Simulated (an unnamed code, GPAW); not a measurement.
**Cutoff, mesh and smearing for a 12-layer slab of Ta(111)**

Wanted: a convergence study on the slab a 12-layer slab of Ta(111).

Method: unnamed-code plane waves; slab in vacuum with a dipole correction, relaxation; PAW set soft_1, in the first sound run; inputs show where later runs differ, in GPAW 26.7.0 and the unnamed code.

### 1. The structure

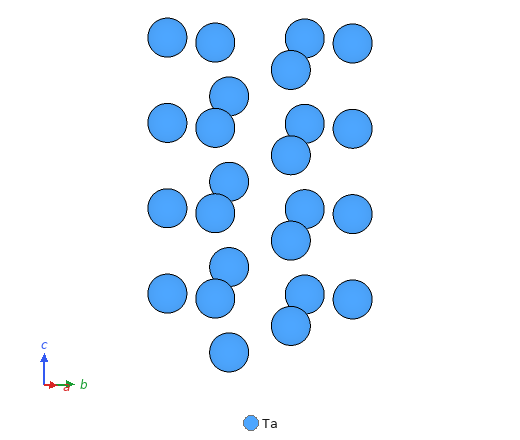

The starting structure, seen from the side, with the c axis up (tantalum blue). Some periodic images of atoms are drawn too.

The cell holds 12 atoms: 12 Ta. Cell: a = 4.681 Å, b = 4.681 Å, c = 28.511 Å, α = 90.0°, β = 90.0°, γ = 60.0°. Vacuum lies along c.

### 2. Relaxing the atoms

The atoms are relaxed first, since the surface dipole, and with it the work function, follows the positions of the outer layers. The lowest 5 atoms are held at bulk positions and keep their forces.

input.yaml

```yaml
crystal:
  lattice:
    - [4.6810468915, 0.0, 0.0]
    - [2.3405234457, 4.0539055243, 0.0]
    - [0.0, 0.0, 28.5106616506]
  atoms:
    - { symbol: Ta, position: [0.3333333333, 0.3333333333, 0.3156713832] }
    - { symbol: Ta, position: [0.6666666667, 0.6666666667, 0.3491856772] }
    - { symbol: Ta, position: [0.0, 0.0, 0.3826999711] }
    - { symbol: Ta, position: [0.3333333333, 0.3333333333, 0.4162142651] }
    - { symbol: Ta, position: [0.6666666667, 0.6666666667, 0.4497285591] }
    - { symbol: Ta, position: [0.0, 0.0, 0.483242853] }
    - { symbol: Ta, position: [0.3333333333, 0.3333333333, 0.516757147] }
    - { symbol: Ta, position: [0.6666666667, 0.6666666667, 0.5502714409] }
    - { symbol: Ta, position: [0.0, 0.0, 0.5837857349] }
    - { symbol: Ta, position: [0.3333333333, 0.3333333333, 0.6173000289] }
    - { symbol: Ta, position: [0.6666666667, 0.6666666667, 0.6508143228] }
    - { symbol: Ta, position: [0.0, 0.0, 0.6843286168] }
kpoints:
  mp_grid: { grid: [8, 8, 1] }
hamiltonian:
  xc: pbe
  pseudopotentials: { kind: paw, paw: { folder: soft_1 } }
scf:
  occupations: { method: fermi_dirac, width: 0.1 }
efield:
  axis: 3
  dipole_correction: true
  ramp_width: 0.05
relax:
  f_tol: 0.02
  max_steps: 60
  constraints: [{ sites: [0, 1, 2, 3, 4] }]
output:
  write_potential: true
  write_density: true
  volumetric_format: npy
```

Started as:

```
dft run input.yaml --threads 4 --pin off --max-ram 8192MiB --backend cpu --events-out ev --progress --plain --runs-dir out
```

Numbers of over 12 decimals in the logs are rounded to 6 here.

Log:

```text
Engine: dft, aarch64-unknown-linux-gnu
Pseudopotentials: kind: paw
Pseudopotential: Ta, paw, valence charge 13, recommended cutoff 420 eV (normal), soft_1/Ta.paw
Functional definition: PBE
  parameter kappa = 0.804
  parameter beta = 0.066725
  exchange = pbe_x(kappa = kappa, mu = beta*pi^2/3)
  correlation = pbe_c(beta = beta)
Crystal: 12 atoms, lattice volume = 541.033 Å³
Basis set: ecut = 420 eV, 10577 PW (Γ), exchange–correlation on 64×64×384 points (8 copies of the dense FFT grid, shifted against one another)
Bands: 94, of which v1, the nominal top of the filled ones, is band 78 counted from 1 (77 counted from 0)
Symmetry: 6 space group operations
k-points: 10 of 64 (time reversal used)
Non-local potential: Ta, projectors of the file, l = 0: 3, l = 1: 2, l = 2: 2, l = 3: 1
PAW form: soft (Blöchl's): semilocal exchange-correlation on the pseudo side does not see the compensation charge
PAW one-centre angular grid: Ta, 590 points (default); XC on 64 Gauss nodes
Initial density: superposition of atomic densities (neutral atoms: chi_scale 0, normalization atom)
Initial wavefunctions: pseudopotential atomic-orbital guess
Functional: x = pbe(κ = 0.804, μ = 0.219515), c = pbe(β = 0.066725)
SCF iter   1: F=—  HF=-119202.055510 eV  |F-HF|=—  |Δ(HF+E_count)|=         —  Δρ=4.57e-2  dr2=2.07e2  ethr=3.10e-3  p=0.000 e·Å  D=6.83e-14 V/Å  ΔV_dip=-0.00 eV  dr2_dipole=2.99e-11  V_vac-E_F(+/−)=7.46/7.46 eV  ⟨swp⟩=9.9  Hψ=4738  notcnv=0
efield: sawtooth ramp at fractional position 0.9750 (placed from the atoms, in the widest stretch of the axis that holds none; the zero of the levels goes with the place), width 0.0500; the density the first Hamiltonian is built on has a dipole p = 0.000 e·Å; the dipole correction subtracts the counter field D = 6.83e-14 V/Å, which shifts the + side's vacuum level by -0.00 eV against the − side's; the planar-averaged density in the ramp window peaks in size at 6.0e-7 e/Å³
preconditioner: auto → LDOS  [metal: Δε(μ)=0.025 eV  Ē_g=4.289 eV  σ=0.100 eV  W_gap=0.06  n_scr=110 (ndim 8)  ℏωp=12.4 eV  f_vac=0.511  D(μ)=8.83/eV (n_scr^D=56)  β→1.0]
SCF iter   2: F=—  HF=-119208.911301 eV  |F-HF|=—  |Δ(HF+E_count)|=    6.86e0  Δρ=7.02e-2  dr2=8.58e2  ethr=3.10e-3  p=-0.002 e·Å  D=-8.31e-4 V/Å  ΔV_dip=0.02 eV  dr2_dipole=1.24e-2  V_vac-E_F(+/−)=-0.51/-0.53 eV  ⟨swp⟩=17.7  Hψ=8660  notcnv=0  defer=5  recentre
SCF iter   3: F=—  HF=-119194.819246 eV  |F-HF|=—  |Δ(HF+E_count)|=    1.41e1  Δρ=2.62e-2  dr2=7.52e1  ethr=3.10e-3  p=-0.000 e·Å  D=-1.60e-4 V/Å  ΔV_dip=0.00 eV  dr2_dipole=1.09e-5  V_vac-E_F(+/−)=5.89/5.89 eV  ⟨swp⟩=11.6  Hψ=4602  notcnv=0
SCF iter   4: F=—  HF=-119192.287050 eV  |F-HF|=—  |Δ(HF+E_count)|=    2.53e0  Δρ=6.25e-3  dr2=1.73e0  ethr=3.10e-3  p=0.011 e·Å  D=3.61e-3 V/Å  ΔV_dip=-0.10 eV  dr2_dipole=1.05e-3  V_vac-E_F(+/−)=8.14/8.27 eV  ⟨swp⟩=8.4  Hψ=2435  notcnv=0  defer=7
SCF iter   5: F=—  HF=-119191.928528 eV  |F-HF|=—  |Δ(HF+E_count)|=   3.59e-1  Δρ=3.61e-3  dr2=4.83e-1  ethr=1.11e-3  p=0.005 e·Å  D=1.82e-3 V/Å  ΔV_dip=-0.05 eV  dr2_dipole=2.47e-5  V_vac-E_F(+/−)=6.25/6.32 eV  ⟨swp⟩=5.0  Hψ=1563  notcnv=0  defer=4
SCF iter   6: F=—  HF=-119191.789569 eV  |F-HF|=—  |Δ(HF+E_count)|=   1.39e-1  Δρ=2.22e-3  dr2=3.05e-1  ethr=3.10e-4  p=-0.001 e·Å  D=-1.82e-4 V/Å  ΔV_dip=0.01 eV  dr2_dipole=6.90e-5  V_vac-E_F(+/−)=3.60/3.59 eV  ⟨swp⟩=4.6  Hψ=1628  notcnv=0  defer=4
SCF iter   7: F=—  HF=-119191.778035 eV  |F-HF|=—  |Δ(HF+E_count)|=   1.15e-2  Δρ=5.24e-4  dr2=5.22e-3  ethr=1.95e-4  p=0.000 e·Å  D=3.47e-6 V/Å  ΔV_dip=-0.00 eV  dr2_dipole=2.11e-5  V_vac-E_F(+/−)=3.73/3.73 eV  ⟨swp⟩=3.1  Hψ=1265  notcnv=0
SCF iter   8: F=—  HF=-119191.779743 eV  |F-HF|=—  |Δ(HF+E_count)|=   1.71e-3  Δρ=2.08e-4  dr2=3.19e-3  ethr=3.34e-6  p=-0.000 e·Å  D=-4.00e-5 V/Å  ΔV_dip=0.00 eV  dr2_dipole=1.82e-8  V_vac-E_F(+/−)=3.51/3.51 eV  ⟨swp⟩=3.4  Hψ=1537  notcnv=0
SCF iter   9: F=—  HF=-119191.779749 eV  |F-HF|=—  |Δ(HF+E_count)|=   5.59e-6  Δρ=6.22e-5  dr2=1.21e-4  ethr=2.05e-6  p=-0.000 e·Å  D=-6.54e-5 V/Å  ΔV_dip=0.00 eV  dr2_dipole=2.31e-7  V_vac-E_F(+/−)=3.47/3.47 eV  ⟨swp⟩=2.1  Hψ=983  notcnv=0  defer=1
SCF iter  10: F=—  HF=-119191.779761 eV  |F-HF|=—  |Δ(HF+E_count)|=   1.25e-5  Δρ=5.15e-5  dr2=2.08e-4  ethr=7.74e-8  p=-0.000 e·Å  D=-1.50e-5 V/Å  ΔV_dip=0.00 eV  dr2_dipole=4.13e-9  V_vac-E_F(+/−)=3.51/3.51 eV  ⟨swp⟩=3.0  Hψ=1387  notcnv=0
SCF iter  11: F=-119191.779757 eV  HF=-119191.779760 eV  |F-HF|=2.79e-6  |Δ(HF+E_count)|=   9.75e-7  Δρ=8.69e-6  dr2=3.83e-6  ethr=6.41e-9  p=-0.000 e·Å  D=-4.79e-6 V/Å  ΔV_dip=0.00 eV  dr2_dipole=1.71e-9  V_vac-E_F(+/−)=3.52/3.52 eV  ⟨swp⟩=13.1  Hψ=8917  notcnv=0
SCF 1 converged in 11 iterations: F = -119191.779757 eV  dr2 = 3.83e-6
  greatest PAW one-centre occupation: 0.999 electrons in one spin orbital (limit 2), on the Ta atom at site 5 (counted from 0), in its partial waves of l = 0
relax step   1: F+E_penalty+E_count = -119191.77975741 eV  Δ(F+E_penalty+E_count) = +0.000e0 eV  max|allowed force component| = 1.940e0 eV/Å  Δτ_max = 0.0000 Å  (11 SCF iters, dr2 threshold 1.00e-5 eV, accepted)
Initial density: handed on by an earlier stage of this run
Initial wavefunctions: those handed on with the density
iter 1 solved again at ethr=2.59e-3 eV; its pass at ethr=3.10e-3 eV (dr2=4.04e0 eV) is discarded
SCF iter   1: F=—  HF=-119192.272640 eV  |F-HF|=—  |Δ(HF+E_count)|=         —  Δρ=8.40e-3  dr2=5.04e0  ethr=2.59e-3  p=-0.000 e·Å  D=-4.82e-6 V/Å  ΔV_dip=0.00 eV  dr2_dipole=1.58e0  V_vac-E_F(+/−)=3.54/3.54 eV  ⟨swp⟩=1.1  Hψ=3269  notcnv=0
efield: sawtooth ramp at fractional position 0.9750 (handed on by an earlier solve), width 0.0500; the density the first Hamiltonian is built on has a dipole p = -0.000 e·Å; the dipole correction subtracts the counter field D = -4.82e-6 V/Å, which shifts the + side's vacuum level by +0.00 eV against the − side's; the planar-averaged density in the ramp window peaks in size at 2.5e-7 e/Å³
preconditioner: auto → LDOS  [metal: Δε(μ)=0.008 eV  Ē_g=3.554 eV  σ=0.100 eV  W_gap=0.02  n_scr=110 (ndim 8)  ℏωp=12.4 eV  f_vac=0.523  D(μ)=16.72/eV (n_scr^D=122)  β→1.0]
SCF iter   2: F=—  HF=-119192.170672 eV  |F-HF|=—  |Δ(HF+E_count)|=   1.02e-1  Δρ=3.59e-3  dr2=2.42e-1  ethr=2.59e-3  p=-0.010 e·Å  D=-3.36e-3 V/Å  ΔV_dip=0.10 eV  dr2_dipole=1.75e-2  V_vac-E_F(+/−)=3.61/3.52 eV  ⟨swp⟩=3.5  Hψ=1165  notcnv=0  defer=1
[...]
SCF iter   3: F=—  HF=-119192.157185 eV  |F-HF|=—  |Δ(HF+E_count)|=   3.29e-3  Δρ=7.21e-4  dr2=9.71e-3  ethr=3.99e-5  p=-0.030 e·Å  D=-1.01e-2 V/Å  ΔV_dip=0.29 eV  dr2_dipole=6.37e-5  V_vac-E_F(+/−)=3.82/3.53 eV  ⟨swp⟩=3.2  Hψ=2022  notcnv=0
SCF iter   4: F=—  HF=-119192.157400 eV  |F-HF|=—  |Δ(HF+E_count)|=   2.16e-4  Δρ=1.98e-4  dr2=5.57e-4  ethr=6.23e-6  p=-0.032 e·Å  D=-1.07e-2 V/Å  ΔV_dip=0.31 eV  dr2_dipole=1.89e-5  V_vac-E_F(+/−)=3.83/3.53 eV  ⟨swp⟩=2.2  Hψ=1298  notcnv=0
SCF iter   5: F=—  HF=-119192.157406 eV  |F-HF|=—  |Δ(HF+E_count)|=   6.15e-6  Δρ=6.31e-5  dr2=7.73e-5  ethr=3.57e-7  p=-0.033 e·Å  D=-1.12e-2 V/Å  ΔV_dip=0.32 eV  dr2_dipole=1.81e-7  V_vac-E_F(+/−)=3.85/3.53 eV  ⟨swp⟩=2.0  Hψ=1340  notcnv=0
SCF iter   6: F=-119192.157407 eV  HF=-119192.157412 eV  |F-HF|=4.50e-6  |Δ(HF+E_count)|=   5.50e-6  Δρ=2.24e-5  dr2=8.06e-6  ethr=1.41e-8  p=-0.035 e·Å  D=-1.16e-2 V/Å  ΔV_dip=0.33 eV  dr2_dipole=2.20e-7  V_vac-E_F(+/−)=3.86/3.53 eV  ⟨swp⟩=14.4  Hψ=10119  notcnv=0
SCF 3 converged in 6 iterations: F = -119192.157407 eV  dr2 = 8.06e-6
  greatest PAW one-centre occupation: 0.999 electrons in one spin orbital (limit 2), on the Ta atom at site 6 (counted from 0), in its partial waves of l = 0
relax step   3: F+E_penalty+E_count = -119192.15740744 eV  Δ(F+E_penalty+E_count) = -2.040e-2 eV  max|allowed force component| = 1.918e-1 eV/Å  Δτ_max = 0.1199 Å  (6 SCF iters, dr2 threshold 2.20e-5 eV, accepted)
[...]
relax step   4: F+E_penalty+E_count = -119192.16421304 eV  Δ(F+E_penalty+E_count) = -6.806e-3 eV  max|allowed force component| = 1.560e-2 eV/Å  Δτ_max = 0.0385 Å  (6 SCF iters, dr2 threshold 3.45e-6 eV, accepted)
iter 1 solved again at ethr=6.21e-10 eV; its pass at ethr=3.10e-3 eV (dr2=9.69e-7 eV) is discarded
SCF iter   1: F=—  HF=-119192.164245 eV  |F-HF|=—  |Δ(HF+E_count)|=         —  Δρ=8.62e-6  dr2=9.71e-7  ethr=6.21e-10  p=-0.034 e·Å  D=-1.13e-2 V/Å  ΔV_dip=0.32 eV  dr2_dipole=9.30e-8  V_vac-E_F(+/−)=3.85/3.53 eV  ⟨swp⟩=1.1  Hψ=2266  notcnv=0
efield: sawtooth ramp at fractional position 0.9750 (handed on by an earlier solve), width 0.0500; the density the first Hamiltonian is built on has a dipole p = -0.034 e·Å; the dipole correction subtracts the counter field D = -1.13e-2 V/Å, which shifts the + side's vacuum level by +0.32 eV against the − side's; the planar-averaged density in the ramp window peaks in size at 4.5e-7 e/Å³
preconditioner: auto → LDOS  [metal: Δε(μ)=0.013 eV  Ē_g=3.567 eV  σ=0.100 eV  W_gap=0.03  n_scr=110 (ndim 8)  ℏωp=12.4 eV  f_vac=0.524  D(μ)=16.23/eV (n_scr^D=110)  β→1.0]
SCF iter   2: F=—  HF=-119192.164214 eV  |F-HF|=—  |Δ(HF+E_count)|=   3.15e-5  Δρ=5.53e-6  dr2=3.92e-7  ethr=6.21e-10  p=-0.034 e·Å  D=-1.12e-2 V/Å  ΔV_dip=0.32 eV  dr2_dipole=7.05e-9  V_vac-E_F(+/−)=3.85/3.53 eV  ⟨swp⟩=2.1  Hψ=1789  notcnv=0
SCF iter   3: F=-119192.164214 eV  HF=-119192.164214 eV  |F-HF|=1.65e-8  |Δ(HF+E_count)|=   1.56e-8  Δρ=2.29e-6  dr2=9.05e-8  ethr=6.41e-11  p=-0.033 e·Å  D=-1.12e-2 V/Å  ΔV_dip=0.32 eV  dr2_dipole=1.03e-9  V_vac-E_F(+/−)=3.85/3.53 eV  ⟨swp⟩=9.5  Hψ=7960  notcnv=0
SCF 5 converged in 3 iterations: F = -119192.164214 eV  dr2 = 9.05e-8
relax step   5: F+E_penalty+E_count = -119192.16421353 eV  Δ(F+E_penalty+E_count) = -4.931e-7 eV  max|allowed force component| = 1.511e-2 eV/Å  Δτ_max = 0.0000 Å  (3 SCF iters, accepted)
NSCF: frozen V_eff on 10 k-points
the band table was solved once a step of the walk had ended and its energy, with any forces and stress, was formed, with the checks that follow a solve (4646 applications of the Hamiltonian). They found nothing against the state; the energy, forces and stress were not computed again (output.eigenvalues in the input reference)
WARN: The output density's exchange-correlation potential varies sharply where the density is thin. Do not read a vacuum level from v_tot or v_xc, or from such a field of the output density. On a cell that repeats whose density bears no net charge and no dipole along the vacuum's axis use v_es (v_loc + v_h of the components); under efield.dipole_correction with no amplitude use v_es + v_field, which holds any externa [...]
SCF converged after 3 iterations
Free energy (F): -119192.164214 eV
Harris-Foulkes:  -119192.164214 eV  (|F-HF|=1.65e-8)
Internal energy: -119191.631240 eV  (E = F + TS)
E sigma→0 (E₀):  -119191.897727 eV
Entropy (-TS):   -0.532973 eV (-44.414 meV/atom)
Fermi energy:    5.303520 eV
Dipole field:    D = -0.011174 V/Å  (p = -0.033410 e·Å, saw-weighted, corrected)
Work function:   Φ+ = 3.8463 eV   Φ− = 3.5278 eV
Levels:          The Fermi level and band energies are counted from a zero that moves with the ramp; work functions are not
--- Per-component energies (eV) ---
  E_band       = -3339.180468
  E_kinetic    = 4709.416493
  E_local      = -205505.420355  (includes V_loc(G=0)·N_el)
  E_nonlocal   = -131.935890
  E_hartree    = 100807.228241
  E_xc         = -3845.237432
  E_vxc        = -2790.559949  (∫ρ·V_xc dr)
  E_paw        = -99654.418918  (= ΣΔE_a)
  E_vpaw       = -1235.045055  (= ΣTr[D̂ρ^β])
  E_aug_tail   = 0.001116  (compensation charges beyond the density's cutoff)
  E_efield     = 0.000187  (sawtooth field / dipole correction)
  E_vefield    = -0.029465  (∫n·V_field dr)
  E_ewald      = 84428.735317
  E_smearing   = -0.532973  (= −TS)
  E_closure    = 0.000000  (closes the sum)
  Σ components = -119192.164214   (vs F -119192.164214, Δ=0.00e0)
--- Forces (eV/Å), atoms counted from 1 ---
  atom   1  Ta     0.00000000    -0.00000000     1.99624697
  atom   2  Ta     0.00000000    -0.00000000     0.14782286
  atom   3  Ta    -0.00000000     0.00000000    -1.41127884
  atom   4  Ta    -0.00000000     0.00000000    -0.57825102
  atom   5  Ta    -0.00000000     0.00000000    -0.16579693
  atom   6  Ta    -0.00000000    -0.00000000    -0.01273425
  atom   7  Ta     0.00000000     0.00000000     0.01071615
  atom   8  Ta    -0.00000000    -0.00000000    -0.01259225
  atom   9  Ta    -0.00000000    -0.00000000     0.01510864
  atom  10  Ta     0.00000000     0.00000000     0.01398093
  atom  11  Ta    -0.00000000     0.00000000    -0.00588129
  atom  12  Ta    -0.00000000    -0.00000000     0.00270141
  max |Σ_I F_I| component: 4.24e-5 eV/Å
--- Band table (eV; the first three rows and the last of 10) ---
  k-point 0: bands = [... 74 lower, 4.6734, 4.9222, 4.9222, 4.9531, 5.2711, 5.4175, 5.4175, 5.5965, ... 12 higher]
  k-point 1: bands = [... 74 lower, 4.7705, 5.0134, 5.0549, 5.1802, 5.3931, 5.4296, 5.5335, 5.7358, ... 12 higher]
  k-point 2: bands = [... 74 lower, 5.0884, 5.2141, 5.2944, 5.3908, 5.5466, 5.5633, 5.6887, 5.8403, ... 12 higher]
  k-point 9: bands = [... 74 lower, 4.8944, 4.9413, 4.9915, 5.0555, 5.1775, 5.3021, 5.4558, 5.6444, ... 12 higher]
--- Relaxed structure (5 steps of the walk, 5 accepted, 0 SCFs on fresh bases) ---
  F+E_penalty+E_count = -119192.16421353 eV   max|allowed force component| = 1.511e-2 eV/Å
  atoms:
    - { symbol: Ta, position: [0.333333, 0.333333, 0.3156713832] }
    - { symbol: Ta, position: [0.666667, 0.666667, 0.349186] }
    - { symbol: Ta, position: [0.0, 0.0, 0.382700] }
    - { symbol: Ta, position: [0.333333, 0.333333, 0.4162142651] }
    - { symbol: Ta, position: [0.666667, 0.666667, 0.449729] }
    - { symbol: Ta, position: [-2.3315425661779153e-19, 3.4973138492751756e-19, 0.482726] }
    - { symbol: Ta, position: [0.333333, 0.333333, 0.518179] }
    - { symbol: Ta, position: [0.666667, 0.666667, 0.550590] }
    - { symbol: Ta, position: [-6.894922573396017e-19, 1.0342383860118586e-18, 0.582256] }
    - { symbol: Ta, position: [0.333333, 0.333333, 0.621632] }
    - { symbol: Ta, position: [0.666667, 0.666667, 0.649106] }
    - { symbol: Ta, position: [-4.2928521692893e-18, 6.439278253949235e-18, 0.674806] }
```

The job ended after 2.5 min (4 threads of Arm Neoverse N1, shared host; peak memory 1.4 GiB).

Relaxation path:

```tsv
step	energy less that of the first step (eV)	largest force component (eV/Å)
1	0.0000	1.9404
2	-0.3572	0.5938
3	-0.3777	0.1918
4	-0.3845	0.0156
5	-0.3845	0.0151
```

The run keeps the 6 symmetry operations that it works with, so distortions that break them were not tested.

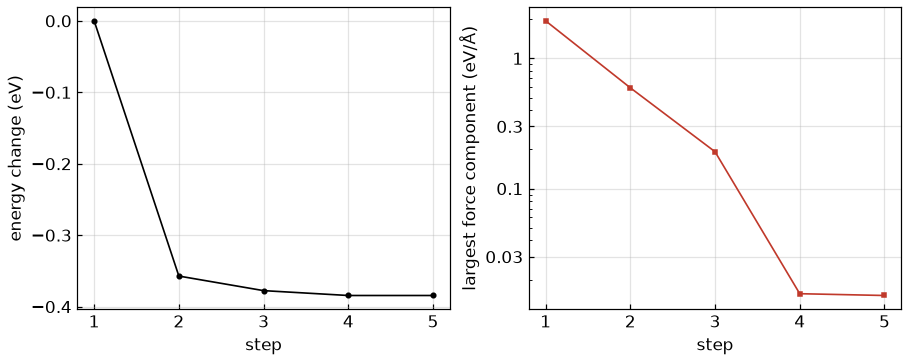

Energy and largest force along the relaxation.

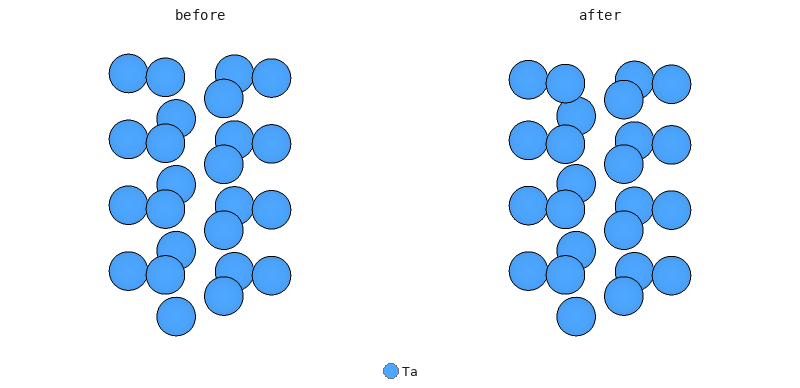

Before and after, at one scale.

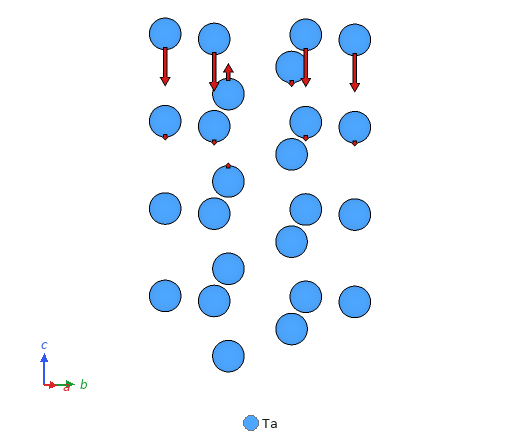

Displacements in the relaxation, exaggerated; the longest in the cell stands for 0.27 Å. Some periodic images of atoms are drawn too.

The atoms that moved most (Å):

```tsv
atom	dx	dy	dz	length
Ta12	0.000	0.000	-0.272	0.272
Ta10	0.000	0.000	0.124	0.124
Ta11	0.000	0.000	-0.049	0.049
Ta9	0.000	0.000	-0.044	0.044
Ta7	0.000	0.000	0.041	0.041
Ta6	0.000	0.000	-0.015	0.015
Ta8	0.000	0.000	0.009	0.009
```

The relaxed structure:

```cif
data_structure
_symmetry_space_group_name_H-M 'P 1'
_symmetry_Int_Tables_number 1
_cell_length_a 4.6810
_cell_length_b 4.6810
_cell_length_c 28.5107
_cell_angle_alpha 90.000
_cell_angle_beta 90.000
_cell_angle_gamma 60.000
_cell_volume 541.03
loop_
_atom_site_label
_atom_site_type_symbol
_atom_site_fract_x
_atom_site_fract_y
_atom_site_fract_z
_atom_site_occupancy
Ta1 Ta 0.33333 0.33333 0.31567 1
Ta2 Ta 0.66667 0.66667 0.34919 1
Ta3 Ta 0.00000 0.00000 0.38270 1
Ta4 Ta 0.33333 0.33333 0.41621 1
Ta5 Ta 0.66667 0.66667 0.44973 1
Ta6 Ta 0.00000 0.00000 0.48273 1
Ta7 Ta 0.33333 0.33333 0.51818 1
Ta8 Ta 0.66667 0.66667 0.55059 1
Ta9 Ta 0.00000 0.00000 0.58226 1
Ta10 Ta 0.33333 0.33333 0.62163 1
Ta11 Ta 0.66667 0.66667 0.64911 1
Ta12 Ta 0.00000 0.00000 0.67481 1
```

Numbers from this step:

```
free energy             : -119192.1642 eV
smearing term TS        : 0.5330 eV
symmetry operations     : 6
upper work function     : 3.846 eV
lower work function     : 3.528 eV
dipole along the normal : -0.03341 e·Å
dipole field            : -0.01117 V/Å
vacuum level above      : 9.150 eV
vacuum level below      : 8.831 eV
```

The electrostatic potential energy of an electron (with the applied field's), less the Fermi level, planar mean by z:

```tsv
z (Å)	electrostatic potential energy of an electron (with the applied field's), less the Fermi level, planar mean (eV)
0.0	3.69
2.5	3.53
5.0	3.52
7.5	2.67
10.0	-9.50
12.5	-9.74
15.0	-9.76
17.5	-8.98
20.0	-0.980
22.5	3.83
25.0	3.85
27.5	3.85
```

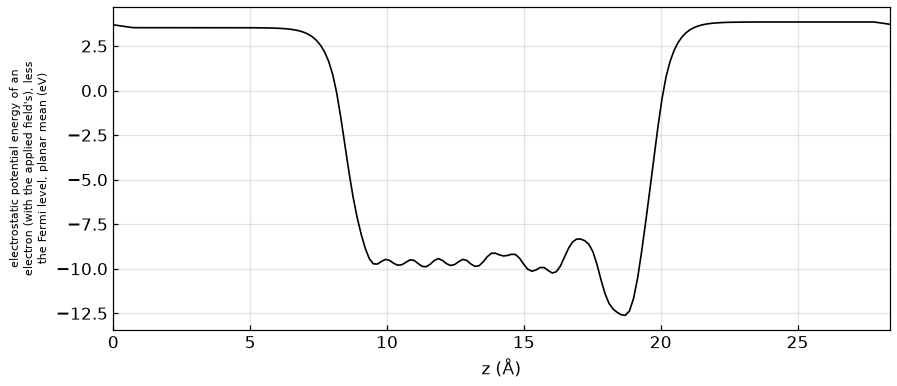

Electrostatic potential energy of an electron (with the applied field's), less the Fermi level, planar mean against z.

(Continued in part 2 of 3.)

[Logs are printed without paths, hosts, clocks, repeated set-up lines and the standing remarks that a program may print on its own settings, such as how far it seeks lower states.]

[Hosts, paths, dates, database ids (printed as entryN), source tags and the programs' standing remarks are cut or masked in the printed files.]
